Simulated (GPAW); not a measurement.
# Collinear magnetic orders of 1 ML Ni on Au(111), fcc site, 3 substrate layers with GPAW, part 2 of 2

Aim: find out whether 1 ML Ni on Au(111), fcc site, 3 substrate layers carries moments, and which collinear order costs least.

GPAW 26.7.0; PBE; plane waves with GPAW's PAW setups, scalar-relativistic.

So far. Step 2 (Start 1: ferro +): After 28 cycles the largest moment stands at 0.716 μB.

## 3. Run 2 (antiferro q=(0,1/2,0) +-)

Another pattern of signs weighs the neighbour shells otherwise.

This order needs a doubled cell of 8 atoms. Its mesh is chosen so that both cells sample the same points.

order2.py reads:

```python
import json
import numpy as np
from ase import Atoms
from ase.parallel import paropen, parprint
from gpaw import GPAW

atoms = Atoms(['Au', 'Au', 'Au', 'Au', 'Au', 'Au', 'Ni', 'Ni'],
    cell=[[2.877925, 0.0, 0.0],
         [-2.877924, 4.984712, 0.0],
         [0.0, 0.0, 20.801065]],
    scaled_positions=[[0.0, 0.0, 0.336521],
         [0.0, 0.5, 0.336521],
         [0.666667, 0.1666665, 0.449487],
         [0.666667, 0.6666665, 0.449487],
         [0.333333, 0.3333335, 0.562453],
         [0.333333, 0.8333335, 0.562453],
         [0.0, 0.0, 0.663479],
         [0.0, 0.5, 0.663479]],
    pbc=True,
    magmoms=[0.0, 0.0, 0.0, 0.0, 0.0, 0.0, 1.0, -1.0])
atoms.calc = GPAW(mode={'name': 'pw', 'ecut': 500},
    xc='PBE',
    kpts={'size': (14, 7, 1), 'gamma': True},
    occupations={'name': 'fermi-dirac', 'width': 0.05},
    convergence={'density': 1e-05, 'energy': 1e-05},
    maxiter=250,
    symmetry={'tolerance': 1e-4},
    txt='order2.txt')
e = atoms.get_potential_energy(force_consistent=True)
res = {'free_energy': e, 'energy_sigma0': atoms.get_potential_energy(), 'fermi_energy': atoms.calc.get_fermi_level()}
res['moments'] = atoms.get_magnetic_moments().tolist()
res['total'] = atoms.get_magnetic_moment()
parprint('site moments (muB):', np.round(res['moments'], 3))
parprint(f"total moment: {res['total']:.3f} muB")
parprint(f'free energy: {e:.6f} eV')
atoms.calc.write('order2.gpw')
with paropen('results.json', 'w') as f:
    json.dump(res, f)
```

On the command line:

```sh
OMP_NUM_THREADS=1 mpirun -n 4 gpaw python order2.py > order2.log
```

Numbers of over 12 decimals in the logs are rounded to 6 here.

What it wrote:

```text
site moments (muB): [ 0.001 -0.001 -0.     0.    -0.009  0.009  0.381 -0.381]
total moment: 0.000 muB
free energy: -30.002000 eV

--- order2.txt ---
Input parameters:
  mode=PW(ecut=500),
  convergence={'density': 1e-05, 'energy': 1e-05},
  kpts=MonkhorstPack(size=(14, 7, 1), gamma=True),
  maxiter=250,
  occupations=Occupations(name='fermi-dirac', width=0.05),
  symmetry=Symmetry(tolerance=0.0001),
  xc=XC(name='PBE')

Diagonalizing LCAO Hamiltonian
Converting LCAO to pw mode

         Ni
          ANi

            Au

             Au
               Au

         Au
           Au

Atoms  # Å, Bohr magnetons
|   | symbol |         x |        y |         z |    initial magnetic moments |
|---|--------|-----------|----------|-----------|-----------------------------|
| 0 |     Au |  0.000000 | 0.000000 |  6.999995 | ( 0.0000,  0.0000,  0.0000) |
| 1 |     Au | -1.438962 | 2.492356 |  6.999995 | ( 0.0000,  0.0000,  0.0000) |
| 2 |     Au |  1.438964 | 0.830785 |  9.349808 | ( 0.0000,  0.0000,  0.0000) |
| 3 |     Au |  0.000002 | 3.323141 |  9.349808 | ( 0.0000,  0.0000,  0.0000) |
| 4 |     Au | -0.000001 | 1.661571 | 11.699621 | ( 0.0000,  0.0000,  0.0000) |
| 5 |     Au | -1.438963 | 4.153927 | 11.699621 | ( 0.0000,  0.0000,  0.0000) |
| 6 |     Ni |  0.000000 | 0.000000 | 13.801070 | ( 0.0000,  0.0000,  1.0000) |
| 7 |     Ni | -1.438962 | 2.492356 | 13.801070 | ( 0.0000,  0.0000, -1.0000) |

Unit cell  # Å
| periodic |         x |        y |         z |   lengths |     angles |
|----------|-----------|----------|-----------|-----------|------------|
|      yes |  2.877925 | 0.000000 |  0.000000 |  2.877925 |  90.000000 |
|      yes | -2.877924 | 4.984712 |  0.000000 |  5.755849 |  90.000000 |
|      yes |  0.000000 | 0.000000 | 20.801065 | 20.801065 | 119.999993 |

Number of symmetries: 1

BZ-sampling:
  Number of BZ points: 98
  Number of IBZ points: 50

  Monkhorst-Pack size: [14, 7, 1]
  Monkhorst-Pack shift: [0.035714, 0.0, 0.0]

Plane wave coefficients: 7632
Cutoff: 500.0 eV

Spin-components: 2 (collinear spins)
Bands:           63
Projectors:      48
Spin-degeneracy: 1
Datatype:        complex128

Parallelization:
  kpt:    4
  domain: 1
  band:   1

Density:
  Valence electrons: 98.0
  Components: 2
  Grid points: [ 15  30 108]
  Charge: 0.0  # |e|

Potential:
  Grid points: [ 15  30 108]

[... setups left out ...]
Reference energy: -3182325.623550  # eV

eigensolver:
  PPCG
  Converge bands: occupied
  niter=2

density mixing:
  MSR1-Mixer
  Pratt-step length: 0.05
  Maximum mixing coefficient: 0.75
  Old densities: 10
  SVD Regularization: 0.005
  Good broyden scale: 1.0
  Trust region scale: 1.0
  Backstep threshold: 4.0
  History deletion threshold: 6.0
  Fourier metric: weight=20.0, sigma=0.015

occupation numbers:
  Fermi-Dirac:
    width: 0.0500  # eV

poisson solver:
  ecut: 4000.0  # eV

xc functional:
  name: PBE with 2 nearest neighbor stencil

convergence criteria:
- Maximum integral of absolute [dens]ity change: 1e-05 electrons / valence electron
- Maximum [total energy] change in last 3 cyles: 1e-05 eV / valence electron
- Maximum integral of absolute [eigenst]ate change: 4e-08 eV^2 / valence electron
maximum number of iterations: 250

SCF iterations
|iter     |      energy | eigst |  dens |  magmom |
|---------|-------------|-------|-------|---------|
|iter:   1|       0s |  -42.370929 | +0.20 |       |  +0.0000|
|iter:   2|      22s |  -33.319779 | -0.61 | -0.91 |  -0.0000|
|iter:   3|      44s |  -32.402967 | -1.32 | -1.16 |  -0.0000|
|iter:   4|      67s |  -32.033313 | -1.17 | -1.07 |  -0.0000|
|iter:   5|      89s |  -30.581109 | -1.47 | -1.18 |  +0.0000|
|iter:   6|     112s |  -30.209683 | -1.77 | -1.30 |  +0.0000|
|iter:   7|     134s |  -30.100812 | -1.91 | -1.53 |  +0.0000|
|iter:   8|     157s |  -29.988912 | -2.94 | -1.67 |  -0.0000|
|iter:   9|     179s |  -29.956279 | -2.63 | -1.86 |  +0.0000|
|iter:  10|     202s |  -29.994427 | -3.39 | -1.95 |  -0.0000|
[... 11 iterations left out ...]
|iter:  22|     472s |  -29.967345c| -5.68 | -3.80 |  +0.0001|
|iter:  23|     494s |  -29.967336c| -5.69 | -4.06 |  +0.0001|
|iter:  24|     517s |  -29.967254c| -6.08 | -4.24 |  +0.0001|
|iter:  25|     539s |  -29.967300c| -5.99 | -4.21 |  +0.0001|
|iter:  26|     561s |  -29.967307c| -6.80 | -4.46 |  +0.0002|
|iter:  27|     584s |  -29.967254c| -7.25 | -4.47 |  +0.0002|
|iter:  28|     606s |  -29.967257c| -7.13 | -4.79 |  +0.0002|
|iter:  29|     629s |  -29.967258c| -7.77c| -4.85 |  +0.0003|
|iter:  30|     651s |  -29.967252c| -8.16c| -4.55 |  +0.0002|
|iter:  31|     668s |  -29.967258c| -7.94c| -5.20c|  +0.0003|

Converged in 31 steps
Energy contributions relative to reference atoms: (reference = -3182325.623550)

Energy contributions:
  Kinetic:         -29.579917
  Coulomb:          24.239661
  Zero:              1.142315
  External:          0.000000
  Xc:              -25.734574
  Entropy:          -0.069485
  Spinorbit:         0.000000
  ----------------------------
  Free energy:     -30.002000
  Extrapolated:    -29.967258

dipole moment: (-15.599670, -26.993171, 0.026333)  # |e|*Ang

Total magnetic moment: (0.000000, 0.000000, 0.000258)

Local magnetic moments
|        x |        y |         z |
|----------|----------|-----------|
| 0.000000 | 0.000000 |  0.001311 |  # Au   0
| 0.000000 | 0.000000 | -0.001309 |  # Au   1
| 0.000000 | 0.000000 | -0.000110 |  # Au   2
| 0.000000 | 0.000000 |  0.000110 |  # Au   3
| 0.000000 | 0.000000 | -0.009301 |  # Au   4
| 0.000000 | 0.000000 |  0.009300 |  # Au   5
| 0.000000 | 0.000000 |  0.381059 |  # Ni   6
| 0.000000 | 0.000000 | -0.380791 |  # Ni   7

Fermi level: 1.145
Eigenvalues  # (at kpt = [0.000, 0.000, 0.000])
| band index |      eig [eV] | occ [0-1] |      eig [eV] | occ [0-1] |
|------------|---------------|-----------|---------------|-----------|
|          0 |       -61.831 |     1.000 |       -61.831 |     1.000 |
|        ... |               |           |               |           |
|         41 |        -0.060 |     1.000 |        -0.059 |     1.000 |
|         42 |         0.263 |     1.000 |         0.263 |     1.000 |
|         43 |         0.313 |     1.000 |         0.313 |     1.000 |
|         44 |         0.324 |     1.000 |         0.324 |     1.000 |
|         45 |         0.571 |     1.000 |         0.571 |     1.000 |
|         46 |         0.712 |     1.000 |         0.713 |     1.000 |
|         47 |         0.941 |     0.983 |         0.941 |     0.983 |
|         48 |         1.006 |     0.941 |         1.006 |     0.941 |
|         49 |         1.173 |     0.362 |         1.173 |     0.362 |
|         50 |         1.314 |     0.033 |         1.314 |     0.033 |
|         51 |         1.681 |     0.000 |         1.681 |     0.000 |
|         52 |         2.179 |     0.000 |         2.179 |     0.000 |
|         53 |         2.466 |     0.000 |         2.466 |     0.000 |
|         54 |         2.891 |     0.000 |         2.891 |     0.000 |
|         55 |         4.872 |     0.000 |         4.872 |     0.000 |
|         56 |         5.515 |     0.000 |         5.515 |     0.000 |
|        ... |               |           |               |           |
|         62 |         7.732 |     0.000 |         7.732 |     0.000 |

No gap
No difference between direct/indirect transitions
```

The job ended after 12 min (4 MPI ranks of Arm Neoverse V1, shared host; peak memory 2 GiB; 47 min of CPU time).

Spin moment in the augmentation sphere by atom:

```tsv
atom	spin moment in the augmentation sphere (μB)
Au1	0.001
Au2	-0.001
Au3	0.000
Au4	0.000
Au5	-0.009
Au6	0.009
Ni7	0.381
Ni8	-0.381
```

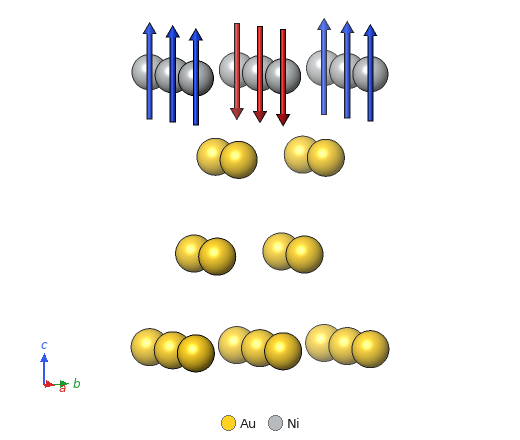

Spin moment in the augmentation sphere as arrows, the longest 0.381 μB. Up and down stand for the sign. Arrows give size and sign along the axis of quantisation, drawn up and down the page. The two directions have two colours. 2×1×1 cells are drawn. Some periodic images of atoms are drawn too.

This step gave:

* magnetization: 0 μB
* final state: antiferromagnetic

It lies 32.6 meV a seeded atom over the first start, and its largest moment is 0.381 μB against 0.716 μB.

## 4. Run 3 (no spin polarisation)

This run holds no moments, which gives a state to set the others against.

nospin.py reads:

```python
import json
import numpy as np
from ase import Atoms
from ase.parallel import paropen, parprint
from gpaw import GPAW

atoms = Atoms(['Au', 'Au', 'Au', 'Ni'],
    cell=[[2.877925, 0.0, 0.0],
         [-1.438962, 2.492356, 0.0],
         [0.0, 0.0, 20.801065]],
    scaled_positions=[[0.0, 0.0, 0.336521],
         [0.666667, 0.333333, 0.449487],
         [0.333333, 0.666667, 0.562453],
         [0.0, 0.0, 0.663479]],
    pbc=True)
atoms.calc = GPAW(mode={'name': 'pw', 'ecut': 500},
    xc='PBE',
    kpts={'size': (14, 14, 1), 'gamma': True},
    occupations={'name': 'fermi-dirac', 'width': 0.05},
    convergence={'density': 1e-05, 'energy': 1e-05},
    maxiter=250,
    symmetry={'tolerance': 1e-4},
    txt='nospin.txt')
e = atoms.get_potential_energy(force_consistent=True)
res = {'free_energy': e, 'energy_sigma0': atoms.get_potential_energy(), 'fermi_energy': atoms.calc.get_fermi_level()}
parprint(f'free energy: {e:.6f} eV')
atoms.calc.write('nospin.gpw')
with paropen('results.json', 'w') as f:
    json.dump(res, f)
```

On the command line:

```sh
OMP_NUM_THREADS=1 mpirun -n 4 gpaw python nospin.py > nospin.log
```

What it wrote:

```text
free energy: -14.998547 eV

--- nospin.txt ---
Input parameters:
  mode=PW(ecut=500),
  convergence={'density': 1e-05, 'energy': 1e-05},
  kpts=MonkhorstPack(size=(14, 14, 1), gamma=True),
  maxiter=250,
  occupations=Occupations(name='fermi-dirac', width=0.05),
  symmetry=Symmetry(tolerance=0.0001),
  xc=XC(name='PBE')

Diagonalizing LCAO Hamiltonian
Converting LCAO to pw mode

       Ni

        Au

           Au

[...]
|          0 |       -61.553 |     2.000 |
|        ... |               |           |
|         19 |        -1.092 |     2.000 |
|         20 |        -1.092 |     2.000 |
|         21 |        -0.317 |     2.000 |
|         22 |         0.317 |     2.000 |
[...]
|         30 |         7.488 |     0.000 |
|         31 |         7.732 |     0.000 |
|         32 |        10.128 |     0.000 |
|         33 |        10.829 |     0.000 |

No gap
No difference between direct/indirect transitions

[key lines of the parts left out:]
Free energy:     -14.998547
Converged in 18 steps
dipole moment: (-7.798710, -13.494413, 0.008556)  # |e|*Ang
Fermi level: 1.130
```

The job ended after 26 s (4 MPI ranks; peak memory 0.83 GiB; 1.7 min of CPU time).

This step gave:

```yaml
final_state: non-magnetic (no spin polarisation)
```

It lies 35.1 meV a seeded atom over the first start.

## 5. Ranking

These are free energies at a smearing of 0.05 eV, so its entropy term is in the differences. They are divided by the number of seeded atoms, so that cells of unlike size compare. Wavevectors q in the names are fractions of the reciprocal vectors of the first run's cell.

Orders:

```tsv
start	final state	typed order kept	energy over the lowest (meV a seeded atom)	largest site moment (μB)	net moment (μB a primitive cell)	mesh matched	CPU time (s)
ferro +	ferromagnetic	yes	0	0.7161	0.6888	yes	287.4
antiferro q=(0,1/2,0) +-	antiferromagnetic	yes	32.62	0.3811	1.29e-4	yes	2806
no spin polarisation	non-magnetic	-	35.07	0	0	yes	102.9
```

## 6. Outcome

* lowest state found: ferromagnetic (typed ferro +)
* largest site moment: 0.716 μB
* next state: antiferromagnetic, 32.6 meV a seeded atom higher
* energy gained by spin polarisation: 35.1 meV a seeded atom

**Reading.** The lowest state found is ferromagnetic, reached from the start ferro +, with moments up to 0.716 μB. The next state costs 33 meV a seeded atom. Only 3 starts are shown; other collinear patterns, canted and longer-period orders are not.

[Logs and program files are shortened in this print: banners, set-up blocks, solver, clock and traceback lines can be left out without a mark of their own.]

[Logs are printed without paths, hosts, clocks, repeated set-up lines and the standing remarks that a program may print on its own settings, such as how far it seeks lower states.]

[Hosts, paths, dates, database ids (printed as entryN), source tags and the programs' standing remarks are cut or masked in the printed files.]

[Where a cell is said to come from a database of computed structures, the database is the Materials Project.]
